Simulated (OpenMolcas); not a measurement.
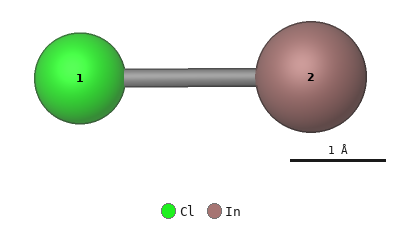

Fig. 1: The structure as given in the input (ball-and-stick view, seen on its broad side; atoms are numbered from 1 in the order of the input). Sticks mark near contacts.

# Single-point calculation, with input and output: InCl (part 1 of 2)

System: InCl.
Method: HF/ANO-RCC-MB, RHF, DKH2, C-PCM solvent dimethylsulfoxide (OpenMolcas 26.06).

The atoms were displaced at random from an optimised geometry.

Output:
```
--- Start Module: gateway ---

                                              &GATEWAY

                       available to each process: 1.9 GB of memory, 1 thread

++    Symmetry information:
      ---------------------

                    Character Table for C1

                             E
                    a        1  x, y, xy, Rz, z, xz, Ry, yz, Rx, I
--

++    Basis set information:
      ----------------------

      Basis set label: CL.ANO-RCC...3S2P.

      Electronic valence basis set:
      ------------------
      Associated Effective Charge  17.000000 au
      Associated Actual Charge     17.000000 au
      Nuclear Model: Point charge

      Shell  nPrim  nBasis  Cartesian Spherical Contaminant
         s      17       3        X
         p      12       2        X

      Basis set label: IN.ANO-RCC...5S4P2D.

      Electronic valence basis set:
      ------------------
      Associated Effective Charge  49.000000 au
      Associated Actual Charge     49.000000 au
      Nuclear Model: Point charge

      Shell  nPrim  nBasis  Cartesian Spherical Contaminant
         s      22       5        X
         p      19       4        X
         d      13       2                 X
--

++    Molecular structure info:
      -------------------------

                    ************************************************
                    **** Cartesian Coordinates / bohr, angstrom ****
                    ************************************************

     Center  Label                x              y              z                     x              y              z
        1      CL1             -0.080551      -0.008791       0.152559             -0.042626      -0.004652       0.080731
        2      IN2             -0.233691       0.141769       4.770421             -0.123664       0.075021       2.524398
--

            Nuclear Potential Energy            180.19178175 au

--- Stop Module: gateway /rc=_RC_ALL_IS_WELL_ ---

--- Start Module: seward ---

                                              &SEWARD

                       available to each process: 1.9 GB of memory, 1 thread

 ###############################################################################
 ###    WARNING:  EXPERT option is ON!                                       ###
 ###############################################################################
               SEWARD will generate:
                  Multipole Moment integrals up to order  2
                  Kinetic Energy integrals
                  Nuclear Attraction integrals (point charge)
                  One-Electron Hamiltonian integrals
                  Velocity integrals
                  Relativistic Douglas-Kroll-Hess integrals:
                    - Parametrization         : OPT
                    - DKH order of Hamiltonian: 2
                    - DKH order of Properties : 2
                         - multipole moment operators
                         - electric potential operators
                         - contact operators
                  Reaction Field integrals (PCM)
                  Orbital angular momentum around ( -0.1980   0.1066   3.6930 )
                  Velocity quadrupole around ( -0.1980   0.1066   3.6930 )
                  Atomic mean-field integrals
                  Cholesky decomposed two-electron repulsion integrals
                   - CD Threshold:   1.00E-08

                   Integrals are discarded if absolute value <: 1.00E-40
                   Integral cutoff threshold is set to       <: 1.00E-40

            Nuclear Potential Energy            180.19178175 au

      Basis set specifications :
      Symmetry species         a
      Basis functions           36

--- Stop Module: seward /rc=_RC_ALL_IS_WELL_ ---
--- Module seward spent 7 seconds ---

--- Start Module: scf ---

                                                &SCF

                       available to each process: 1.9 GB of memory, 1 thread

++    Input section:
      --------------

      Header of the integral files:

      Cartesian coordinates in angstrom:
      -----------------------------------------------------
      No.  Label        X            Y            Z
      -----------------------------------------------------
       1   CL1       -0.04262600  -0.00465200   0.08073100
       2   IN2       -0.12366400   0.07502100   2.52439800
      -----------------------------------------------------
      Nuclear repulsion energy =  180.19178175
--

++    Orbital specifications:
      -----------------------

      Symmetry species               1
                                     a
      Frozen orbitals                0
      Occupied orbitals             33
      Secondary orbitals             3
      Deleted orbitals               0
      Total number of orbitals      36
      Number of basis functions     36
--

      Molecular charge                           0.000

      Polarizable Continuum Model (PCM) activated
      Solvent: dimethylsulfoxide
      Version: Conductor
      Average area for surface element on the cavity boundary: 0.4000 angstrom^2
      Minimum radius for added spheres: 0.2000 angstrom
      Calculation type: equilibrium

++    Optimization specifications:
      ----------------------------

      SCF Algorithm: LK-Cholesky
      LK screening threshold:                     4.50E-02
      Local-Exchange (LK) algorithm.
       - the density matrix is decomposed
      The actual AO density is used
      Number of density matrices in core                 5
      Maximum number of NDDO SCF iterations            400
      Maximum number of HF SCF iterations              400
      Threshold for SCF energy change             1.00E-09
      Threshold for density matrix                1.00E-04
      Threshold for Fock matrix                   1.50E-04
      Threshold for linear dependence             1.00E-09
      Threshold at which DIIS is turned on        1.50E-01
      Maximum depth in the DIIS procedure                5
      Maximum depth in the BFGS Hessian update          30
      Threshold at which QNR/C2DIIS is turned on  7.50E-02
      Threshold for Norm(delta) (QNR/C2DIIS)      1.00E-03
      All orbitals punched on: SCFORB
--

      Input vectors read from INPORB
      Orbital file label: *Guess orbitals

++ Convergence information
                                   SCF        iterations: Energy and convergence statistics

Iter     Tot. SCF        One-elec.       Two-elec.     Energy      Max Dij or  Max Fij      DNorm      TNorm      AccCon     Time
         Energy          Energy          Energy        Change      Delta Norm                                                in Sec.

 The total and one-electron energies are shifted by a value of      6000. a.u.

   1  -338.073087648 -2248.007635126  2151.486370034   0.00E+00    5.09E-02*   2.94E-02*    1.15E+01   4.74E+02   None         0.
   2  -338.077211034 -2248.018753635  2151.493365157  -4.12E-03*   2.49E-02*   5.84E-03*    1.15E+01   4.74E+02   EDIIS        0.
   3  -338.077675114 -2248.002054574  2151.476202016  -4.64E-04*   4.08E-03*   4.42E-03*    1.15E+01   4.74E+02   c2DIIS       0.
   4  -338.077786406 -2247.979843931  2151.453880081  -1.11E-04*   1.57E-03*   5.07E-04*    1.15E+01   4.74E+02   QNRc2DIIS    0.
   5  -338.077789936 -2247.974872622  2151.448905241  -3.53E-06*   1.44E-03*   2.66E-04*    1.15E+01   4.74E+02   QNRc2DIIS    0.
   6  -338.077790978 -2247.970304962  2151.444336539  -1.04E-06*   7.67E-05    3.18E-05     1.15E+01   4.74E+02   QNRc2DIIS    0.
   7  -338.077790984 -2247.970254477  2151.444286048  -6.07E-09*   8.79E-07    4.48E-07     1.15E+01   4.74E+02   QNRc2DIIS    0.
   8  -338.077790984 -2247.970258719  2151.444290290  -1.09E-11    1.79E-07    5.26E-08     1.15E+01   4.74E+02   QNRc2DIIS    0.

       Convergence after   8 Iterations
--

 *****************************************************************************************************************************
 *                                             SCF/KS-DFT Program, Final results                                             *
 *                                                       Final Results                                                       *
 *****************************************************************************************************************************

::    Total SCF energy                              -6338.0777909845
      One-electron energy                           -8247.9702587192
      Two-electron energy                            2151.4442902905
      Nuclear repulsion energy                       -241.5518225558
      Kinetic energy (interpolated)                  7213.9664842395
      Virial theorem                                    0.8785843135
      Total spin, S(S+1)                                0.0000000000
      Total spin, S                                     0.0000000000
      Max non-diagonal density matrix element           0.0000002131
      Max non-diagonal Fock matrix element              0.0000000178

      All orbitals with orbital energies smaller than  E(LUMO)+0.5 are printed

++    Molecular orbitals:
      -------------------

      Title: SCF orbitals

      Molecular orbitals for symmetry species 1: a

          Some orbital energies have been scaled by powers of 10, the power is written right after the orbital index

          Orbital            1 (1)     2         3         4         5         6         7         8         9        10
          Energy         -103.1409 -157.8053 -141.5082 -141.5082 -141.5080 -105.0272  -31.3942  -25.9034  -25.9034  -25.9023
          Occ. No.          2.0000    2.0000    2.0000    2.0000    2.0000    2.0000    2.0000    2.0000    2.0000    2.0000

        1 CL1    1s         0.0000    0.0000   -0.0000    0.0000    0.0000    1.0000   -0.0000    0.0000   -0.0000   -0.0000
        2 CL1    2s         0.0000    0.0000   -0.0000    0.0000    0.0000   -0.0000   -0.0000    0.0000   -0.0000   -0.0000
        3 CL1    3s         0.0000    0.0000    0.0000    0.0000    0.0000   -0.0001   -0.0000    0.0000   -0.0000   -0.0000
        4 CL1    2px       -0.0000   -0.0000   -0.0000   -0.0000   -0.0000   -0.0000    0.0000    0.0000    0.0000    0.0000
        5 CL1    3px       -0.0000   -0.0000    0.0000    0.0000   -0.0000    0.0000    0.0000    0.0000    0.0000    0.0000
        6 CL1    2py        0.0000    0.0000   -0.0000    0.0000    0.0000    0.0000   -0.0000    0.0000   -0.0000   -0.0000
        7 CL1    3py        0.0000    0.0000    0.0000   -0.0000    0.0000   -0.0000   -0.0000    0.0000   -0.0000   -0.0000
        8 CL1    2pz        0.0000    0.0000    0.0000   -0.0000    0.0000    0.0000   -0.0000   -0.0000    0.0000   -0.0000
        9 CL1    3pz        0.0000    0.0000   -0.0000    0.0000    0.0000   -0.0000   -0.0000    0.0000    0.0000   -0.0000
       10 IN2    1s         1.0000    0.0000    0.0000    0.0000    0.0000   -0.0000   -0.0000   -0.0000   -0.0000   -0.0000
       11 IN2    2s        -0.0000    1.0000    0.0000    0.0000    0.0003   -0.0000    0.0000   -0.0000    0.0000    0.0000
       12 IN2    3s         0.0000   -0.0000   -0.0000   -0.0000   -0.0000   -0.0000    1.0000   -0.0000    0.0000    0.0020
       13 IN2    4s        -0.0000    0.0000    0.0000    0.0000    0.0000   -0.0000   -0.0001    0.0000   -0.0000   -0.0002
       14 IN2    5s        -0.0000    0.0000    0.0000   -0.0000   -0.0000   -0.0000   -0.0000   -0.0000    0.0000    0.0000
       15 IN2    2px        0.0000    0.0000    0.5277    0.8488   -0.0331   -0.0000   -0.0000   -0.0000   -0.0000   -0.0000
       16 IN2    3px       -0.0000    0.0000    0.0000    0.0000    0.0000   -0.0000    0.0001    0.5824    0.8122   -0.0332
       17 IN2    4px        0.0000   -0.0000    0.0000    0.0000   -0.0000   -0.0000    0.0000   -0.0001   -0.0001    0.0000
       18 IN2    5px       -0.0000   -0.0000    0.0000    0.0000   -0.0000   -0.0000   -0.0000   -0.0000   -0.0000    0.0000
       19 IN2    2py       -0.0000   -0.0000    0.8494   -0.5268    0.0327    0.0000    0.0000   -0.0000    0.0000    0.0000
       20 IN2    3py        0.0000   -0.0000    0.0000   -0.0000   -0.0000    0.0000   -0.0001    0.8129   -0.5815    0.0328
       21 IN2    4py       -0.0000    0.0000    0.0000   -0.0000    0.0000    0.0000   -0.0000   -0.0001    0.0001   -0.0000
       22 IN2    5py        0.0000    0.0000    0.0000   -0.0000    0.0000    0.0000    0.0000   -0.0000    0.0000   -0.0000
       23 IN2    2pz       -0.0000   -0.0003   -0.0103    0.0454    0.9989    0.0000    0.0000    0.0000   -0.0000    0.0000
       24 IN2    3pz        0.0000   -0.0000   -0.0000    0.0000   -0.0000    0.0000   -0.0020   -0.0073    0.0460    0.9989
       25 IN2    4pz       -0.0000    0.0000   -0.0000    0.0000    0.0000    0.0000   -0.0001    0.0000   -0.0000   -0.0001
       26 IN2    5pz        0.0000    0.0000   -0.0000    0.0000    0.0000    0.0000    0.0000    0.0000   -0.0000   -0.0000
       27 IN2    3d2-       0.0000    0.0000    0.0000   -0.0000    0.0000    0.0000    0.0000    0.0000   -0.0000    0.0000
       28 IN2    4d2-       0.0000   -0.0000   -0.0000    0.0000   -0.0000   -0.0000    0.0000    0.0000   -0.0000    0.0000
       29 IN2    3d1-      -0.0000   -0.0000   -0.0000    0.0000   -0.0000   -0.0000   -0.0000   -0.0008    0.0006   -0.0001
       30 IN2    4d1-      -0.0000    0.0000    0.0000   -0.0000    0.0000    0.0000   -0.0000   -0.0001    0.0000   -0.0000
       31 IN2    3d0       -0.0000   -0.0000    0.0000   -0.0000   -0.0000   -0.0000   -0.0001    0.0000   -0.0001   -0.0011
       32 IN2    4d0       -0.0000    0.0000   -0.0000    0.0000    0.0000    0.0000   -0.0000    0.0000   -0.0000   -0.0001
       33 IN2    3d1+       0.0000    0.0000   -0.0000   -0.0000    0.0000    0.0000    0.0000   -0.0006   -0.0008    0.0001
       34 IN2    4d1+       0.0000   -0.0000    0.0000    0.0000   -0.0000   -0.0000    0.0000   -0.0000   -0.0001    0.0000
       35 IN2    3d2+      -0.0000   -0.0000    0.0000    0.0000   -0.0000   -0.0000   -0.0000    0.0000    0.0000   -0.0000
       36 IN2    4d2+      -0.0000    0.0000   -0.0000   -0.0000    0.0000    0.0000   -0.0000    0.0000    0.0000   -0.0000

          Orbital           11        12        13        14        15        16        17        18        19        20
          Energy          -17.3525  -17.3525  -17.3515  -17.3515  -17.3513  -10.4745   -7.8742   -7.8719   -7.8719   -5.3194
          Occ. No.          2.0000    2.0000    2.0000    2.0000    2.0000    2.0000    2.0000    2.0000    2.0000    2.0000
```

The OpenMolcas run behind this (2 atoms in its input) took 9.9 s (wall time) on one thread of AMD EPYC 9R14 (Zen 4). Command: `pymolcas calc.input > calc.log`. The host was shared with other jobs.
